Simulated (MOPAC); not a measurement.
# Energy and gradient calculation, with input and output: C$_{4}$H$_{11}$AsSi

- system: C$_{4}$H$_{11}$AsSi, SMILES C=CC[AsH][SiH2]C
- method: PM6-D3H4, closed shell, dispersion D3H4 (MOPAC 23.2.5)

The geometry comes from this level: GFN2-xTB.

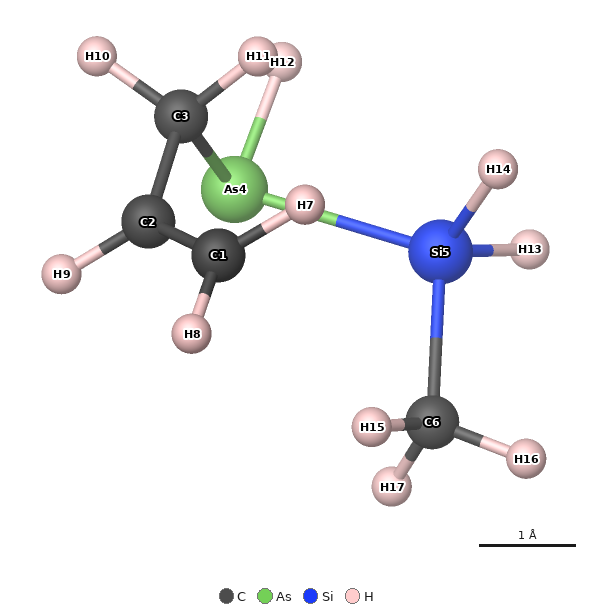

Fig. 1: The structure as given in the input (ball-and-stick view, seen at a tilt; atoms are numbered from 1 in the order of the input).

**Results in brief**

```tsv
quantity	value
outcome	converged
total energy	−30.794636 hartree
dispersion energy	−0.003216 hartree
heat of formation	13.54 kcal/mol
basis functions	45
HOMO	−8.75 eV
LUMO	0.37 eV
dipole moment	1.04 D
hardware	1 thread of Arm Neoverse N1, 98 GiB of memory available, shared host
peak memory	0.072 GiB
```

**Notes**

MOPAC's energies along a path are heats of formation.

**The input (mol.mop)**
```
PM6-D3H4 DISP SHIFT=5 GRADIENTS 1SCF PL ITRY=200 AUX(PRECISION=6) THREADS=1
PM6-D3H4 gradient
C=CC[AsH][SiH2]C
C     0.000000  0    0.000000  0    0.000000  0   0   0   0
C     1.322530  1    0.000000  0    0.000000  0   1   0   0
C     1.482894  1  124.671470  1    0.000000  0   2   1   0
As    2.010966  1  109.976940  1  108.768990  1   3   2   1
Si    2.336247  1   96.749150  1  -77.143150  1   4   3   2
C     1.901605  1  108.358940  1   89.678430  1   5   4   3
H     1.079020  1  121.598610  1    2.222250  1   1   2   3
H     1.077163  1  116.391910  1 -179.023750  1   1   7   2
H     1.085696  1  119.898850  1   -0.764010  1   2   1   8
H     1.094954  1  110.044720  1   48.364310  1   3   2   9
H     1.091823  1  108.749300  1 -121.928830  1   3  10   2
H     1.510077  1   93.344060  1  -47.126980  1   4   3  11
H     1.473336  1  108.519640  1 -120.825630  1   5   6   4
H     1.475664  1  106.250120  1  116.548350  1   5  13   6
H     1.087277  1  110.762260  1  176.695470  1   6   5  13
H     1.085023  1  107.882030  1  122.805720  1   6  15   5
H     1.087949  1  107.791110  1 -115.953420  1   6  16  15
```

Run as:
```bash
mopac mol.mop
```

**Log**
```
MOPAC v23.2.5
PM6-D3H4 CALCULATION RESULTS

 *  PM6-D3H4   - CORRECT DISPERSION AND HYDROGEN BOND TERMS USING THE D3H4 METHOD
 *  1SCF       - DO 1 SCF AND THEN STOP
 *  THREADS=1  - MULTI-THREADING NOT USED
 *  SHIFT      - A DAMPING FACTOR OF    5.00 DEFINED
 *  ITRY=      - DO A MAXIMUM OF   200 ITERATIONS FOR SCF
 *  AUX        - OUTPUT AUXILIARY INFORMATION
 *  GRADIENTS  - ALL GRADIENTS TO BE PRINTED
 *  DISP       - PRINT DISPERSION AND HYDROGEN BOND ENERGIES
 *  PL         - MONITOR CONVERGENCE IN DENSITY MATRIX
PM6-D3H4 DISP SHIFT=5 GRADIENTS 1SCF PL ITRY=200 AUX(PRECISION=6) THREADS=1
 PM6-D3H4 gradient
 C=CC[AsH][SiH2]C
  ATOM    CHEMICAL      BOND LENGTH      BOND ANGLE     TWIST ANGLE
 NUMBER    SYMBOL       (ANGSTROMS)      (DEGREES)       (DEGREES)
   (I)                     NA:I           NB:NA:I       NC:NB:NA:I       NA    NB    NC
     1       C          0.00000000       0.0000000       0.0000000        0     0     0
     2       C          1.32253000  *    0.0000000       0.0000000        1     0     0
     3       C          1.48289400  *  124.6714700  *    0.0000000        2     1     0
     4      As          2.01096600  *  109.9769400  *  108.7689900  *     3     2     1
     5      Si          2.33624700  *   96.7491500  *  -77.1431500  *     4     3     2
     6       C          1.90160500  *  108.3589400  *   89.6784300  *     5     4     3
     7       H          1.07902000  *  121.5986100  *    2.2222500  *     1     2     3
     8       H          1.07716300  *  116.3919100  * -179.0237500  *     1     7     2
     9       H          1.08569600  *  119.8988500  *   -0.7640100  *     2     1     8
    10       H          1.09495400  *  110.0447200  *   48.3643100  *     3     2     9
    11       H          1.09182300  *  108.7493000  * -121.9288300  *     3    10     2
    12       H          1.51007700  *   93.3440600  *  -47.1269800  *     4     3    11
    13       H          1.47333600  *  108.5196400  * -120.8256300  *     5     6     4
    14       H          1.47566400  *  106.2501200  *  116.5483500  *     5    13     6
    15       H          1.08727700  *  110.7622600  *  176.6954700  *     6     5    13
    16       H          1.08502300  *  107.8820300  *  122.8057200  *     6    15     5
    17       H          1.08794900  *  107.7911100  * -115.9534200  *     6    16    15

          CARTESIAN COORDINATES

    NO.       ATOM           X           Y           Z

     1         C          0.0000      0.0000      0.0000
     2         C          1.3225      0.0000      0.0000
     3         C          2.1661      1.2196      0.0000
     4        As          3.0571      1.4387      1.7895
     5        Si          1.1880      2.2556      2.9285
     6         C          0.2345      0.7780      3.6520
     7         H         -0.5654      0.9184     -0.0356
     8         H         -0.5708     -0.9133      0.0190
     9         H          1.8637     -0.9406      0.0321
    10         H          2.9621      1.1253     -0.7460
    11         H          1.5737      2.1076     -0.2291
    12         H          3.5448      2.8328      1.4749
    13         H          1.5855      3.1432      4.0353
    14         H          0.2678      3.0385      2.0813
    15         H         -0.1273      0.1274      2.8596
    16         H         -0.6211      1.0961      4.2386
    17         H          0.8779      0.1841      4.2978

           Empirical Formula: C4 H11 As Si  =    17 atoms

      MOLECULAR POINT GROUP   :   C1

      RHF CALCULATION, NO. OF DOUBLY OCCUPIED LEVELS = 18

 ITERATION   1 PLS= 0.100E+01 0.000E+00 ENERGY     6008.158413 DELTAE 5908.1584131
 ITERATION   2 PLS= 0.125E+01 0.000E+00 ENERGY       85.490054 DELTAE-5922.6683589
 ITERATION   3 PLS= 0.269E+00 0.000E+00 ENERGY       24.528170 DELTAE  -60.9618842
 ITERATION   4 PLS= 0.504E-01 0.000E+00 ENERGY       12.184452 DELTAE  -12.3437185
 ITERATION   5 PLS= 0.295E-01 0.000E+00 ENERGY       13.759696 DELTAE    1.5752449
 ITERATION   6 PLS= 0.802E-02 0.000E+00 ENERGY       13.630983 DELTAE   -0.1287132
 ITERATION   7 PLS= 0.665E-02 0.000E+00 ENERGY       13.410218 DELTAE   -0.2207652
 ITERATION   8 PLS= 0.214E-02 0.000E+00 ENERGY       13.543991 DELTAE    0.1337725
 ITERATION   9 PLS= 0.565E-03 0.000E+00 ENERGY       13.543723 DELTAE   -0.0002676
 ITERATION  10 PLS= 0.189E-03 0.000E+00 ENERGY       13.543603 DELTAE   -0.0001201

 -------------------------------------------------------------------------------
 PM6-D3H4 DISP SHIFT=5 GRADIENTS 1SCF PL ITRY=200 AUX(PRECISION=6) THREADS=1
 PM6-D3H4 gradient
 C=CC[AsH][SiH2]C

     1SCF WAS SPECIFIED, SO BFGS WAS NOT USED
     SCF FIELD WAS ACHIEVED

                              PM6-D3H4 CALCULATION

          FINAL HEAT OF FORMATION =         13.54361 KCAL/MOL =      56.66647 KJ/MOL

          TOTAL ENERGY            =     -19323.92581 KCAL/MOL = ELECTRONIC ENERGY + CORE-CORE REPULSION
          ENERGY OF ATOMS         =      19329.58357 KCAL/MOL
                              SUM =          5.65776 KCAL/MOL
          DISPERSION ENERGY       =         -2.01790 KCAL/MOL
          H - H CORRECTION ENERGY =          9.83342 KCAL/MOL
                              SUM =         13.47327 KCAL/MOL = FINAL HEAT OF FORMATION

     *    WARNING - An energy term is incorrect or missing!

     *    FINAL HEAT OF FORMATION     =     13.54361 KCAL/MOL
     *    SUM OF CONTRIBUTIONS TO HoF =     13.47327 KCAL/MOL
     *                     DIFFERENCE =      0.07034 KCAL/MOL

          TOTAL ENERGY            =       -837.96473 EV
          ELECTRONIC ENERGY       =      -3634.83841 EV
          CORE-CORE REPULSION     =       2796.87368 EV
          COSMO AREA              =        168.06 SQUARE ANGSTROMS
          COSMO VOLUME            =        176.01 CUBIC ANGSTROMS

          GRADIENT NORM           =         77.66254          =       18.83593 PER ATOM
          IONIZATION POTENTIAL    =          8.751161 EV
          HOMO LUMO ENERGIES (EV) =         -8.751  0.374
          NO. OF FILLED LEVELS    =         18
          MOLECULAR WEIGHT        =        162.1380         POINT GROUP:  C1

          MOLECULAR DIMENSIONS (Angstroms)

            Atom       Atom       Distance
            H    16    H    10     6.13889
            H    13    H     8     5.77085
            H    17    H    14     3.28121

          SCF CALCULATIONS        =          1

          WALL-CLOCK TIME         =      0.023 SECONDS
          COMPUTATION TIME        =      0.027 SECONDS

          LARGEST ATOMIC GRADIENTS

          Atom     Label                     Cartesian Gradients           Cartesian Coordinates       |Gradient|
                                           X          Y          Z        X          Y          Z

             2       C                 -53.780      0.000      0.000    1.32253    0.00000    0.00000     53.780
            15       H                 -21.421      0.226     -0.181   -0.12729    0.12736    2.85955     21.423
            16       H                 -21.013     -1.569      2.041   -0.62114    1.09606    4.23856     21.170
            17       H                 -19.899     -0.670      2.381    0.87788    0.18408    4.29777     20.053
            11       H                 -15.466     10.089     -0.121    1.57372    2.10764   -0.22912     18.466
             5      Si                 -13.843     -7.069     -7.947    1.18804    2.25557    2.92855     17.457
            10       H                 -14.374      6.194      7.274    2.96206    1.12535   -0.74599     17.260
             6       C                  10.380    -10.019      1.148    0.23447    0.77795    3.65204     14.473
            12       H                  -8.172     -6.824      7.083    3.54480    2.83277    1.47492     12.787
             3       C                 -10.655     -0.710      0.000    2.16610    1.21957    0.00000     10.678

       FINAL  POINT  AND  DERIVATIVES

   PARAMETER     ATOM    TYPE            VALUE        GRADIENT
      1          2  C    BOND            1.322530    -53.779680  KCAL/ANGSTROM
      2          3  C    BOND            1.482894    -10.654585  KCAL/ANGSTROM
      3          3  C    ANGLE         124.671470     -0.709634  KCAL/RADIAN
      4          4 As    BOND            2.010966     -1.323661  KCAL/ANGSTROM
      5          4 As    ANGLE         109.976940     -2.796913  KCAL/RADIAN
      6          4 As    DIHEDRAL      108.768990     -6.256445  KCAL/RADIAN
      7          5 Si    BOND            2.336247    -13.842712  KCAL/ANGSTROM
      8          5 Si    ANGLE          96.749150     -7.069028  KCAL/RADIAN
      9          5 Si    DIHEDRAL      -77.143150     -7.946528  KCAL/RADIAN
     10          6  C    BOND            1.901605     10.380393  KCAL/ANGSTROM
     11          6  C    ANGLE         108.358940    -10.019387  KCAL/RADIAN
     12          6  C    DIHEDRAL       89.678430      1.147669  KCAL/RADIAN
     13          7  H    BOND            1.079020     -6.516670  KCAL/ANGSTROM
     14          7  H    ANGLE         121.598610     -1.831884  KCAL/RADIAN
     15          7  H    DIHEDRAL        2.222250     -4.688528  KCAL/RADIAN
     16          8  H    BOND            1.077163     -6.290304  KCAL/ANGSTROM
     17          8  H    ANGLE         116.391910      1.967251  KCAL/RADIAN
     18          8  H    DIHEDRAL     -179.023750      5.658732  KCAL/RADIAN
     19          9  H    BOND            1.085696     -8.008409  KCAL/ANGSTROM
     20          9  H    ANGLE         119.898850     -1.583587  KCAL/RADIAN
     21          9  H    DIHEDRAL       -0.764010      5.215991  KCAL/RADIAN
     22         10  H    BOND            1.094954    -14.374388  KCAL/ANGSTROM
     23         10  H    ANGLE         110.044720      6.193792  KCAL/RADIAN
     24         10  H    DIHEDRAL       48.364310      7.273687  KCAL/RADIAN
     25         11  H    BOND            1.091823    -15.466216  KCAL/ANGSTROM
     26         11  H    ANGLE         108.749300     10.088541  KCAL/RADIAN
     27         11  H    DIHEDRAL     -121.928830     -0.120756  KCAL/RADIAN
     28         12  H    BOND            1.510077     -8.171880  KCAL/ANGSTROM
     29         12  H    ANGLE          93.344060     -6.823748  KCAL/RADIAN
     30         12  H    DIHEDRAL      -47.126980      7.083336  KCAL/RADIAN
     31         13  H    BOND            1.473336     -8.094565  KCAL/ANGSTROM
     32         13  H    ANGLE         108.519640     -0.066371  KCAL/RADIAN
     33         13  H    DIHEDRAL     -120.825630     -1.519913  KCAL/RADIAN
     34         14  H    BOND            1.475664     -6.668058  KCAL/ANGSTROM
     35         14  H    ANGLE         106.250120      0.930464  KCAL/RADIAN
     36         14  H    DIHEDRAL      116.548350     -0.606592  KCAL/RADIAN
     37         15  H    BOND            1.087277    -21.421043  KCAL/ANGSTROM
     38         15  H    ANGLE         110.762260      0.226292  KCAL/RADIAN
     39         15  H    DIHEDRAL      176.695470     -0.180827  KCAL/RADIAN
     40         16  H    BOND            1.085023    -21.012992  KCAL/ANGSTROM
     41         16  H    ANGLE         107.882030     -1.569178  KCAL/RADIAN
     42         16  H    DIHEDRAL      122.805720      2.040995  KCAL/RADIAN
     43         17  H    BOND            1.087949    -19.899368  KCAL/ANGSTROM
     44         17  H    ANGLE         107.791110     -0.670423  KCAL/RADIAN
     45         17  H    DIHEDRAL     -115.953420      2.381322  KCAL/RADIAN

  ATOM    CHEMICAL      BOND LENGTH      BOND ANGLE     TWIST ANGLE
 NUMBER    SYMBOL       (ANGSTROMS)      (DEGREES)       (DEGREES)
   (I)                     NA:I           NB:NA:I       NC:NB:NA:I       NA    NB    NC
     1       C          0.00000000       0.0000000       0.0000000        0     0     0
     2       C          1.32253000  *    0.0000000       0.0000000        1     0     0
     3       C          1.48289400  *  124.6714700  *    0.0000000        2     1     0
     4      As          2.01096600  *  109.9769400  *  108.7689900  *     3     2     1
     5      Si          2.33624700  *   96.7491500  *  -77.1431500  *     4     3     2
     6       C          1.90160500  *  108.3589400  *   89.6784300  *     5     4     3
     7       H          1.07902000  *  121.5986100  *    2.2222500  *     1     2     3
     8       H          1.07716300  *  116.3919100  * -179.0237500  *     1     7     2
     9       H          1.08569600  *  119.8988500  *   -0.7640100  *     2     1     8
    10       H          1.09495400  *  110.0447200  *   48.3643100  *     3     2     9
    11       H          1.09182300  *  108.7493000  * -121.9288300  *     3    10     2
    12       H          1.51007700  *   93.3440600  *  -47.1269800  *     4     3    11
    13       H          1.47333600  *  108.5196400  * -120.8256300  *     5     6     4
    14       H          1.47566400  *  106.2501200  *  116.5483500  *     5    13     6
    15       H          1.08727700  *  110.7622600  *  176.6954700  *     6     5    13
    16       H          1.08502300  *  107.8820300  *  122.8057200  *     6    15     5
    17       H          1.08794900  *  107.7911100  * -115.9534200  *     6    16    15

                             CARTESIAN COORDINATES

   1    C        0.000000000     0.000000000     0.000000000
   2    C        1.322530000     0.000000000     0.000000000
   3    C        2.166104017     1.219572668     0.000000000
   4   As        3.057055533     1.438673612     1.789464843
   5   Si        1.188042025     2.255573215     2.928549383
   6    C        0.234469341     0.777951988     3.652038308
   7    H       -0.565368976     0.918352931    -0.035636722
   8    H       -0.570841264    -0.913268780     0.018987220
   9    H        1.863717254    -0.940649329     0.032109197
  10    H        2.962056499     1.125346416    -0.745992843
  11    H        1.573717751     2.107637059    -0.229123574
  12    H        3.544795413     2.832770107     1.474921810
  13    H        1.585464502     3.143237553     4.035268122
  14    H        0.267819972     3.038496565     2.081314680
  15    H       -0.127291928     0.127362626     2.859552636
  16    H       -0.621141967     1.096057959     4.238564344
  17    H        0.877882392     0.184084706     4.297773798

           Empirical Formula: C4 H11 As Si  =    17 atoms

      MOLECULAR POINT GROUP   :   C1

                  EIGENVALUES
 -27.83205 -24.80987 -23.79139 -19.56938 -18.36457 -16.41366 -15.66598 -14.53755
 -13.91851 -13.79849 -13.24259 -12.32136 -11.87199 -11.28564 -11.01147 -10.42371
  -9.46840  -8.75116   0.37409   0.62221   0.82311   1.50238   1.88006   2.00795
   2.07519   2.49786   3.54025   3.59960   4.56805   4.61559   4.76624   5.54354
   6.06214   6.14956   6.20797   6.26310   6.47900   6.78670   6.89283   7.40419
  53.45820  53.54419  53.78699  53.87788  54.14030

              NET ATOMIC CHARGES AND DIPOLE CONTRIBUTIONS

  ATOM NO.   TYPE          CHARGE      No. of ELECS.   s-Pop       p-Pop       d-Pop
    1          C          -0.423511        4.4235     1.11574     3.30777
    2          C          -0.008818        4.0088     1.09657     2.91225
    3          C          -0.551797        4.5518     1.08730     3.46450
    4         As           0.254793        4.7452     1.72480     3.00995     0.01045
    5         Si           0.168027        3.8320     1.23027     2.05589     0.54582
    6          C          -0.803225        4.8032     1.08110     3.72212
    7          H           0.156979        0.8430     0.84302
    8          H           0.153176        0.8468     0.84682
    9          H           0.123179        0.8768     0.87682
   10          H           0.173508        0.8265     0.82649
   11          H           0.171633        0.8284     0.82837
   12          H           0.007748        0.9923     0.99225
   13          H          -0.001478        1.0015     1.00148
   14          H          -0.002690        1.0027     1.00269
   15          H           0.199494        0.8005     0.80051
   16          H           0.192029        0.8080     0.80797
   17          H           0.190954        0.8090     0.80905
 DIPOLE           X         Y         Z       TOTAL
 POINT-CHG.     2.248     0.832     0.250     2.410
 HYBRID        -1.469    -0.146    -0.213     1.491
 SUM            0.779     0.687     0.037     1.039

          ATOMIC ORBITAL ELECTRON POPULATIONS

     Atom    s        px        py        pz      x^2-y^2     xz        z^2       yz        xy
    1  C   1.11574   1.05228   1.14793   1.10755
    2  C   1.09657   0.97855   1.00779   0.92590
    3  C   1.08730   1.15081   1.10895   1.20474
    4 As   1.72480   1.05745   1.09834   0.85416   0.00207   0.00295   0.00287   0.00094   0.00162
    5 Si   1.23027   0.71059   0.63518   0.71012   0.05983   0.13077   0.03090   0.18186   0.14247
    6  C   1.08110   1.22904   1.27521   1.21787
    7  H   0.84302
    8  H   0.84682
    9  H   0.87682
   10  H   0.82649
   11  H   0.82837
   12  H   0.99225
   13  H   1.00148
   14  H   1.00269
   15  H   0.80051
   16  H   0.80797
   17  H   0.80905

 *                    *
 * JOB ENDED NORMALLY *
 *                    *

 TOTAL JOB TIME:             0.03 SECONDS

 == MOPAC DONE ==
```

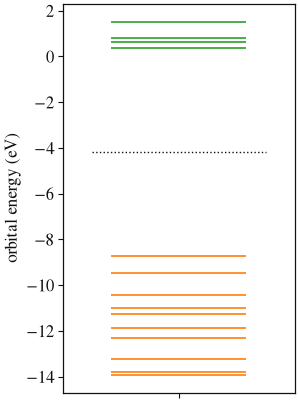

Fig. 2: Orbital energies near the frontier; the dotted line parts filled from empty levels, and levels within 0.02 eV of each other stand side by side. Highest filled −8.75 eV, lowest empty 0.37 eV, 9.12 eV apart.
